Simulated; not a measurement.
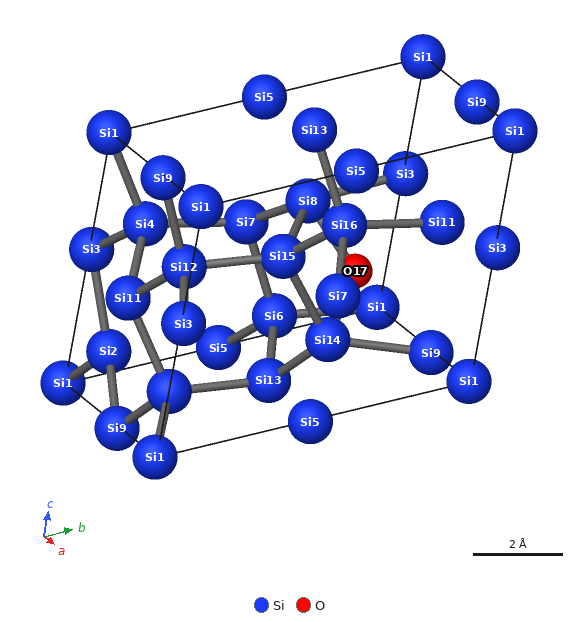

Figure 1. The starting structure (ball-and-stick view of the cell of the calculation, seen slightly off an axis; atoms are numbered from 1 in the order of the input). An atom can appear more than once, as a periodic image.

## Run report: Si16O, molecular dynamics (part 1 of 2)

- system: Si16O (defect cell, 17 atoms in the cell)
- method: DFT PBE-D3(BJ), scalar-relativistic, plane waves, PAW, PAW set soft_1, spin-polarised

It belongs to a series of runs on one base structure; here: dynamics from the start. Figures and captions count atoms from 1; the log counts them from 0 in places.

**What the program printed**
```
Warning: md: disabling space-group detection — thermal motion breaks the input geometry's symmetry, so no spatial operation reduces the k-mesh or symmetrises the density; time reversal is kept, so that k and −k are solved as one point where they differ and the mesh holds both, and exact exchange and, on two spinor components, a DFT+U term hold to it where the run has them: on two components no moment then forms, and a state that bears one, which a typed moment (crystal.atoms[].spin; refused beside efield: under a hybrid functional) reaches, can lie lower, under hf by electronvolts; crystal.symmetry.detect: false (a key that needs symmetry detection or time reversal refuses this as the deck is read) with time_reversal: false beside it drops time reversal too
Engine: dft, aarch64-unknown-linux-gnu
Pseudopotentials: kind: paw
Pseudopotential: Si, paw, valence charge 4, recommended cutoff 420 eV (normal), [file]
Pseudopotential: O, paw, valence charge 6, recommended cutoff 420 eV (normal), [file]
Functional definition: PBE
  parameter kappa = 0.804
  parameter beta = 0.06672455060314922
  exchange = pbe_x(kappa = kappa, mu = beta*pi^2/3)
  correlation = pbe_c(beta = beta)
Crystal: 17 atoms, lattice volume = 320.206 Å³
Basis set: ecut = 420 eV, 6231 PW (Γ), exchange–correlation on 108×108×108 points (8 copies of the dense FFT grid, shifted against one another)
Bands: 52, of which v1, the nominal top of the filled ones, is band 35 counted from 1 (34 counted from 0)
Symmetry: 1 space group operations
k-points: 8
Non-local potential: Si, projectors of the file, l = 0: 2, l = 1: 2, l = 2: 1
Non-local potential: O, projectors of the file, l = 0: 2, l = 1: 2, l = 2: 1
PAW form: soft (Blöchl's): semilocal exchange-correlation on the pseudo side does not see the compensation charge
PAW one-centre angular grid: Si, 110 points (default); XC on 64 Gauss nodes
PAW one-centre angular grid: O, 110 points (default); XC on 64 Gauss nodes
Initial density: superposition of atomic densities (chi_scale 0.1, normalization cell, long waves kept (reshape's long-wave potential 0.48 eV rms))
Initial wavefunctions: pseudopotential atomic-orbital guess
Functional: x = pbe(κ = 0.804, μ = 0.2195149727645171), c = pbe(β = 0.06672455060314922)
SCF iter   1: F=—  HF=-10748.475477 eV  |F-HF|=—  |Δ(HF+E_count)|=         —  Δρ=4.38e-2 (↑4.38e-2 ↓4.38e-2)  dr2=4.24e1  dr2_m=0.00e0  M=0.000 μB ∫|m|=0.000 μB  β_m=0.30  ethr=3.10e-3  ⟨swp⟩=10.2  Hψ=2474  notcnv=0  defer=9
preconditioner: auto → Resta (q_TF=auto, 2.118 Å⁻¹)  ε∞=5.5  [insulator: Δε(μ)=0.301 eV  Ē_g=8.186 eV  σ=0.020 eV  W_gap=1.00  n_scr=58 (ndim 8)  ℏωp=17.4 eV  f_vac=0.000  D(μ)=0.02/eV (n_scr^D=0)  ε∞_Penn≈5.5]
spin=Collinear: Resta preconditioning applied to the charge; magnetization (m = ρ↑ − ρ↓) channel mixes plain (no charge-response kernel on spin).
SCF iter   2: F=—  HF=-10743.260579 eV  |F-HF|=—  |Δ(HF+E_count)|=    5.21e0  Δρ=2.06e-2 (↑2.06e-2 ↓2.06e-2)  dr2=5.57e0  dr2_m=0.00e0  M=0.000 μB ∫|m|=0.000 μB  β_m=0.32  ethr=3.10e-3  ⟨swp⟩=4.8  Hψ=1315  notcnv=0  defer=70
SCF iter   3: F=—  HF=-10742.524807 eV  |F-HF|=—  |Δ(HF+E_count)|=   7.36e-1  Δρ=1.35e-2 (↑1.35e-2 ↓1.35e-2)  dr2=2.66e0  dr2_m=0.00e0  M=0.000 μB ∫|m|=0.000 μB  β_m=0.61  ethr=3.10e-3  ⟨swp⟩=2.9  Hψ=797  notcnv=0  defer=70
SCF iter   4: F=—  HF=-10733.551903 eV  |F-HF|=—  |Δ(HF+E_count)|=    8.97e0  Δρ=1.81e-2 (↑1.54e-2 ↓1.81e-2)  dr2=8.31e-1  dr2_m=7.57e-1  M=8.406 μB ∫|m|=8.406 μB  ethr=3.10e-3  ⟨swp⟩=3.6  Hψ=714  notcnv=0  defer=70
Mixer restart at iter 4: flushing history
SCF iter   5: F=—  HF=-10740.835221 eV  |F-HF|=—  |Δ(HF+E_count)|=         —  Δρ=1.46e-2 (↑1.42e-2 ↓1.46e-2)  dr2=7.48e-2  dr2_m=5.96e-1  M=0.720 μB ∫|m|=0.860 μB  β_m=0.61  ethr=1.19e-3  ⟨swp⟩=4.8  Hψ=1576  notcnv=0  defer=117
SCF iter   6: F=—  HF=-10741.703310 eV  |F-HF|=—  |Δ(HF+E_count)|=   8.68e-1  Δρ=6.85e-3 (↑5.77e-3 ↓6.85e-3)  dr2=2.44e-2  dr2_m=1.12e-1  M=0.497 μB ∫|m|=0.605 μB  β_m=0.80  ethr=1.07e-4  ⟨swp⟩=3.1  Hψ=1677  notcnv=0  defer=120
SCF iter   7: F=—  HF=-10741.941527 eV  |F-HF|=—  |Δ(HF+E_count)|=   2.38e-1  Δρ=3.23e-3 (↑3.23e-3 ↓2.57e-3)  dr2=8.32e-2  dr2_m=5.59e-3  M=0.042 μB ∫|m|=0.159 μB  β_m=0.64  ethr=3.49e-5  ⟨swp⟩=3.6  Hψ=1648  notcnv=0  defer=124
Mixer restart at iter 7: flushing history
SCF iter   8: F=—  HF=-10741.940683 eV  |F-HF|=—  |Δ(HF+E_count)|=         —  Δρ=4.65e-4 (↑4.65e-4 ↓4.65e-4)  dr2=6.95e-3  dr2_m=0.00e0  M=0.000 μB ∫|m|=0.000 μB  β_m=0.64  ethr=3.49e-5  ⟨swp⟩=6.1  Hψ=1336  notcnv=0  defer=63
SCF iter   9: F=—  HF=-10741.940125 eV  |F-HF|=—  |Δ(HF+E_count)|=   5.58e-4  Δρ=2.91e-4 (↑2.91e-4 ↓2.91e-4)  dr2=1.27e-3  dr2_m=0.00e0  M=0.000 μB ∫|m|=0.000 μB  β_m=0.70  ethr=9.93e-6  ⟨swp⟩=2.0  Hψ=671  notcnv=0  defer=70
SCF iter  10: F=—  HF=-10741.940367 eV  |F-HF|=—  |Δ(HF+E_count)|=   2.42e-4  Δρ=2.31e-4 (↑2.31e-4 ↓2.31e-4)  dr2=7.56e-4  dr2_m=0.00e0  M=0.000 μB ∫|m|=0.000 μB  β_m=0.65  ethr=1.81e-6  ⟨swp⟩=2.0  Hψ=644  notcnv=0  defer=70
SCF iter  11: F=—  HF=-10741.940375 eV  |F-HF|=—  |Δ(HF+E_count)|=   7.84e-6  Δρ=5.60e-5 (↑5.60e-5 ↓5.60e-5)  dr2=5.26e-5  dr2_m=0.00e0  M=0.000 μB ∫|m|=0.000 μB  β_m=0.75  ethr=1.08e-6  ⟨swp⟩=2.0  Hψ=617  notcnv=0  defer=70
SCF iter  12: F=—  HF=-10741.940341 eV  |F-HF|=—  |Δ(HF+E_count)|=   3.42e-5  Δρ=1.19e-5 (↑1.19e-5 ↓1.19e-5)  dr2=2.55e-6  dr2_m=0.00e0  M=0.000 μB ∫|m|=0.000 μB  β_m=0.87  ethr=7.51e-8  ⟨swp⟩=2.0  Hψ=618  notcnv=0  defer=70
SCF iter  13: F=-10741.940345 eV  HF=-10741.940345 eV  |F-HF|=7.20e-8  |Δ(HF+E_count)|=   3.53e-6  Δρ=2.29e-6 (↑2.29e-6 ↓2.29e-6)  dr2=7.13e-8  dr2_m=0.00e0  M=0.000 μB ∫|m|=0.000 μB  ethr=1.43e-10  ⟨swp⟩=3.1  Hψ=1631  notcnv=0
WARN: dispersion: an atom stands within reach of a switch of its C6 between two reference coordination numbers of its element: through that C6 alone, e_disp changes by 0.025 eV or more while the distances to its neighbours run over a stretch of 0.05 Å that contains this geometry (sites counted from 0 in the run's list of atoms or, in a supercell that it derives, in that cell's: here a list of 17) — site 4 (Si): coordination number 3.268 (about 3.03 to 3.51 with every neighbour 0.05 Å farther or nearer), switch near 3.404 between the references 2.941 (weight 0.73) and 3.868 (weight 0.27), e_disp changing by some 0.06 eV. This is how the published method behaves, and the energy and the forces stay consistent. Where you compare this geometry's total energy with another's, compare their components.e_disp too, and, where the geometries are yours to choose, keep both on one side of the switch, which a site's coordination number tells: a relaxation that ends in reach of it can search the other side under relax.adjacent_minimum: search, except where no move that the cell, the constraints and the symmetry allow carries the atom there
SCF 1 converged in 13 iterations: F = -10741.940345 eV  dr2 = 7.13e-8
  greatest PAW one-centre occupation: 0.876 electrons in one spin orbital (limit 2), on the O atom at site 16 (counted from 0), in its partial waves of l = 0
md step     0: t =     0.00 fs  T =   847.1 K  F+E_penalty+E_count = -10741.94034463 eV  E_kin = 1.861344 eV  (13 SCF iters)
Initial density: handed on by an earlier stage of this run
Initial wavefunctions: those handed on with the density
iter 1 solved again at ethr=3.52e-6 eV; its pass at ethr=3.10e-3 eV (dr2=2.47e-3 eV) is discarded
SCF iter   1: F=—  HF=-10741.933408 eV  |F-HF|=—  |Δ(HF+E_count)|=         —  Δρ=4.81e-4 (↑4.81e-4 ↓4.81e-4)  dr2=3.04e-3  dr2_m=0.00e0  M=0.000 μB ∫|m|=0.000 μB  β_m=0.30  ethr=3.52e-6  ⟨swp⟩=7.1  Hψ=2156  notcnv=0  defer=2
preconditioner: auto → Resta (q_TF=auto, 2.118 Å⁻¹)  ε∞=5.6  [insulator: Δε(μ)=0.157 eV  Ē_g=7.996 eV  σ=0.020 eV  W_gap=0.96  n_scr=58 (ndim 8)  ℏωp=17.1 eV  f_vac=0.000  D(μ)=0.56/eV (n_scr^D=0)  ε∞_Penn≈5.6]
spin=Collinear: Resta preconditioning applied to the charge; magnetization (m = ρ↑ − ρ↓) channel mixes plain (no charge-response kernel on spin).
SCF iter   2: F=—  HF=-10741.933006 eV  |F-HF|=—  |Δ(HF+E_count)|=   4.01e-4  Δρ=3.23e-4 (↑3.23e-4 ↓3.23e-4)  dr2=1.28e-3  dr2_m=0.00e0  M=0.000 μB ∫|m|=0.000 μB  β_m=0.56  ethr=3.52e-6  ⟨swp⟩=1.9  Hψ=423  notcnv=0  defer=2
SCF iter   3: F=—  HF=-10741.932805 eV  |F-HF|=—  |Δ(HF+E_count)|=   2.01e-4  Δρ=1.24e-4 (↑1.24e-4 ↓1.24e-4)  dr2=1.52e-4  dr2_m=0.00e0  M=0.000 μB ∫|m|=0.000 μB  β_m=0.51  ethr=1.83e-6  ⟨swp⟩=3.2  Hψ=718  notcnv=0  defer=1
SCF iter   4: F=—  HF=-10741.932787 eV  |F-HF|=—  |Δ(HF+E_count)|=   1.80e-5  Δρ=3.20e-5 (↑3.20e-5 ↓3.20e-5)  dr2=1.45e-5  dr2_m=0.00e0  M=0.000 μB ∫|m|=0.000 μB  β_m=0.72  ethr=2.17e-7  ⟨swp⟩=2.0  Hψ=694  notcnv=0  defer=1
SCF iter   5: F=—  HF=-10741.932750 eV  |F-HF|=—  |Δ(HF+E_count)|=   3.73e-5  Δρ=7.05e-6 (↑7.05e-6 ↓7.05e-6)  dr2=6.68e-7  dr2_m=0.00e0  M=0.000 μB ∫|m|=0.000 μB  β_m=0.76  ethr=2.08e-8  ⟨swp⟩=2.5  Hψ=594  notcnv=0  defer=1
SCF iter   6: F=-10741.932750 eV  HF=-10741.932750 eV  |F-HF|=3.06e-8  |Δ(HF+E_count)|=   1.32e-7  Δρ=1.69e-6 (↑1.69e-6 ↓1.69e-6)  dr2=4.79e-8  dr2_m=0.00e0  M=0.000 μB ∫|m|=0.000 μB  ethr=1.43e-10  ⟨swp⟩=4.4  Hψ=1277  notcnv=0
WARN: dispersion: an atom stands within reach of a switch of its C6 between two reference coordination numbers of its element: through that C6 alone, e_disp changes by 0.025 eV or more while the distances to its neighbours run over a stretch of 0.05 Å that contains this geometry (sites counted from 0 in the run's list of atoms or, in a supercell that it derives, in that cell's: here a list of 17) — site 4 (Si): coordination number 3.287 (about 3.05 to 3.53 with every neighbour 0.05 Å farther or nearer), switch near 3.404 between the references 2.941 (weight 0.70) and 3.868 (weight 0.29), e_disp changing by some 0.06 eV. This is how the published method behaves, and the energy and the forces stay consistent. Where you compare this geometry's total energy with another's, compare their components.e_disp too, and, where the geometries are yours to choose, keep both on one side of the switch, which a site's coordination number tells: a relaxation that ends in reach of it can search the other side under relax.adjacent_minimum: search, except where no move that the cell, the constraints and the symmetry allow carries the atom there
SCF 2 converged in 6 iterations: F = -10741.932750 eV  dr2 = 4.79e-8
md step     1: t =     1.00 fs  T =   806.8 K  F+E_penalty+E_count = -10741.93274973 eV  E_kin = 1.772985 eV  (6 SCF iters)
[... from here on the SCF iterations and repeated set-up lines of each step are left out, up to the last step ...]
md step     2: t =     2.00 fs  T =   775.2 K  F+E_penalty+E_count = -10741.91273428 eV  E_kin = 1.703386 eV  (6 SCF iters)
md step     3: t =     3.00 fs  T =   729.3 K  F+E_penalty+E_count = -10741.88266978 eV  E_kin = 1.602678 eV  (6 SCF iters)
md step     4: t =     4.00 fs  T =   700.6 K  F+E_penalty+E_count = -10741.84445654 eV  E_kin = 1.539565 eV  (6 SCF iters)
md step     5: t =     5.00 fs  T =   583.5 K  F+E_penalty+E_count = -10741.79774879 eV  E_kin = 1.282242 eV  (6 SCF iters)
md step     6: t =     6.00 fs  T =   630.6 K  F+E_penalty+E_count = -10741.74539179 eV  E_kin = 1.385775 eV  (6 SCF iters)
md step     7: t =     7.00 fs  T =   650.6 K  F+E_penalty+E_count = -10741.69350904 eV  E_kin = 1.429643 eV  (7 SCF iters)
md step     8: t =     8.00 fs  T =   670.8 K  F+E_penalty+E_count = -10741.64029765 eV  E_kin = 1.473961 eV  (6 SCF iters)
md step     9: t =     9.00 fs  T =   579.8 K  F+E_penalty+E_count = -10741.58926763 eV  E_kin = 1.274044 eV  (7 SCF iters)
md step    10: t =    10.00 fs  T =   638.9 K  F+E_penalty+E_count = -10741.54827727 eV  E_kin = 1.403857 eV  (6 SCF iters)
md step    11: t =    11.00 fs  T =   628.4 K  F+E_penalty+E_count = -10741.51020690 eV  E_kin = 1.380807 eV  (6 SCF iters)
md step    12: t =    12.00 fs  T =   616.6 K  F+E_penalty+E_count = -10741.47457954 eV  E_kin = 1.354855 eV  (7 SCF iters)
md step    13: t =    13.00 fs  T =   607.0 K  F+E_penalty+E_count = -10741.44780976 eV  E_kin = 1.333908 eV  (7 SCF iters)
md step    14: t =    14.00 fs  T =   647.4 K  F+E_penalty+E_count = -10741.41989718 eV  E_kin = 1.422537 eV  (7 SCF iters)
md step    15: t =    15.00 fs  T =   672.9 K  F+E_penalty+E_count = -10741.38984731 eV  E_kin = 1.478643 eV  (7 SCF iters)
md step    16: t =    16.00 fs  T =   659.0 K  F+E_penalty+E_count = -10741.36259825 eV  E_kin = 1.448144 eV  (7 SCF iters)
md step    17: t =    17.00 fs  T =   525.6 K  F+E_penalty+E_count = -10741.33966497 eV  E_kin = 1.154958 eV  (7 SCF iters)
md step    18: t =    18.00 fs  T =   602.6 K  F+E_penalty+E_count = -10741.32604594 eV  E_kin = 1.324163 eV  (6 SCF iters)
md step    19: t =    19.00 fs  T =   496.2 K  F+E_penalty+E_count = -10741.31814298 eV  E_kin = 1.090400 eV  (6 SCF iters)
md step    20: t =    20.00 fs  T =   452.1 K  F+E_penalty+E_count = -10741.31495536 eV  E_kin = 0.993522 eV  (6 SCF iters)
md step    21: t =    21.00 fs  T =   490.6 K  F+E_penalty+E_count = -10741.31365395 eV  E_kin = 1.078025 eV  (6 SCF iters)
md step    22: t =    22.00 fs  T =   525.5 K  F+E_penalty+E_count = -10741.31477982 eV  E_kin = 1.154692 eV  (7 SCF iters)
md step    23: t =    23.00 fs  T =   657.4 K  F+E_penalty+E_count = -10741.32436785 eV  E_kin = 1.444573 eV  (7 SCF iters)
md step    24: t =    24.00 fs  T =   745.1 K  F+E_penalty+E_count = -10741.34164910 eV  E_kin = 1.637266 eV  (7 SCF iters)
md step    25: t =    25.00 fs  T =   685.1 K  F+E_penalty+E_count = -10741.35739180 eV  E_kin = 1.505508 eV  (7 SCF iters)
preconditioner: auto → Kerker (q_TF=auto, 2.118 Å⁻¹)  [metal: Δε(μ)=0.018 eV  Ē_g=7.968 eV  σ=0.020 eV  W_gap=0.23  n_scr=58 (ndim 8)  ℏωp=17.1 eV  f_vac=0.000  D(μ)=6.01/eV (n_scr^D=26)]
spin=Collinear: Kerker preconditioning applied to the charge; magnetization (m = ρ↑ − ρ↓) channel mixes plain (no charge-response kernel on spin).
WARN: dispersion: an atom stands within reach of a switch of its C6 b
[...]
SCF iter   1: F=—  HF=-10740.124201 eV  |F-HF|=—  |Δ(HF+E_count)|=         —  Δρ=5.46e-4 (↑5.46e-4 ↓5.46e-4)  dr2=4.23e-3  dr2_m=0.00e0  M=0.000 μB ∫|m|=0.000 μB  β_m=0.30  ethr=5.37e-6  ⟨swp⟩=6.2  Hψ=1792  notcnv=0  defer=1
preconditioner: auto → Kerker (q_TF=auto, 2.118 Å⁻¹)  [metal: Δε(μ)=0.014 eV  Ē_g=7.793 eV  σ=0.020 eV  W_gap=0.17  n_scr=58 (ndim 8)  ℏωp=17.1 eV  f_vac=0.000  D(μ)=6.06/eV (n_scr^D=26)]
spin=Collinear: Kerker preconditioning applied to the charge; magnetization (m = ρ↑ − ρ↓) channel mixes plain (no charge-response kernel on spin).
SCF iter   2: F=—  HF=-10740.123737 eV  |F-HF|=—  |Δ(HF+E_count)|=   4.64e-4  Δρ=3.63e-4 (↑3.63e-4 ↓3.63e-4)  dr2=1.73e-3  dr2_m=0.00e0  M=0.000 μB ∫|m|=0.000 μB  β_m=0.53  ethr=5.37e-6  ⟨swp⟩=1.0  Hψ=416  notcnv=0
SCF iter   3: F=—  HF=-10740.123447 eV  |F-HF|=—  |Δ(HF+E_count)|=   2.90e-4  Δρ=1.64e-4 (↑1.64e-4 ↓1.64e-4)  dr2=3.42e-4  dr2_m=0.00e0  M=0.000 μB ∫|m|=0.000 μB  β_m=0.51  ethr=2.47e-6  ⟨swp⟩=2.2  Hψ=694  notcnv=0
SCF iter   4: F=—  HF=-10740.123390 eV  |F-HF|=—  |Δ(HF+E_count)|=   5.61e-5  Δρ=2.68e-5 (↑2.68e-5 ↓2.68e-5)  dr2=9.63e-6  dr2_m=0.00e0  M=0.000 μB ∫|m|=0.000 μB  β_m=0.76  ethr=4.89e-7  ⟨swp⟩=2.0  Hψ=672  notcnv=0
SCF iter   5: F=—  HF=-10740.123351 eV  |F-HF|=—  |Δ(HF+E_count)|=   3.96e-5  Δρ=6.75e-6 (↑6.75e-6 ↓6.75e-6)  dr2=8.59e-7  dr2_m=0.00e0  M=0.000 μB ∫|m|=0.000 μB  β_m=0.88  ethr=1.38e-8  ⟨swp⟩=2.8  Hψ=719  notcnv=0
SCF iter   6: F=-10740.123351 eV  HF=-10740.123351 eV  |F-HF|=4.00e-9  |Δ(HF+E_count)|=   1.88e-7  Δρ=1.69e-6 (↑1.69e-6 ↓1.69e-6)  dr2=8.50e-8  dr2_m=0.00e0  M=0.000 μB ∫|m|=0.000 μB  ethr=1.43e-10  ⟨swp⟩=3.0  Hψ=1506  notcnv=0
WARN: dispersion: an atom stands within reach of a switch of its C6 between two reference coordination numbers of its element: through that C6 alone, e_disp changes by 0.025 eV or more while the distances to its neighbours run over a stretch of 0.05 Å that contains this geometry (sites counted from 0 in the run's list of atoms or, in a supercell that it derives, in that cell's: here a list of 17) — site 4 (Si): coordination number 3.194 (about 3.01 to 3.38 with every neighbour 0.05 Å farther or nearer), switch near 3.404 between the references 2.941 (weight 0.82) and 3.868 (weight 0.17), e_disp changing by some 0.04 eV. This is how the published method behaves, and the energy and the forces stay consistent. Where you compare this geometry's total energy with another's, compare their components.e_disp too, and, where the geometries are yours to choose, keep both on one side of the switch, which a site's coordination number tells: a relaxation that ends in reach of it can search the other side under relax.adjacent_minimum: search, except where no move that the cell, the constraints and the symmetry allow carries the atom there
SCF 191 converged in 6 iterations: F = -10740.123351 eV  dr2 = 8.50e-8
md step   190: t =   190.00 fs  T =   813.3 K  F+E_penalty+E_count = -10740.12335112 eV  E_kin = 1.787232 eV  (6 SCF iters)
```

The PBE-D3(BJ) dynamics run behind this (17 atoms in its input) needed 21 min of wall time on one thread of Arm Neoverse V1, with a peak memory of 0.63 GiB. Command: `dft run input.yaml --threads 1 --pin off --max-ram 3072MiB --backend cpu --events-out ev --progress --plain --runs-dir out`. The host was shared, so the time is rough. The program was a development build.
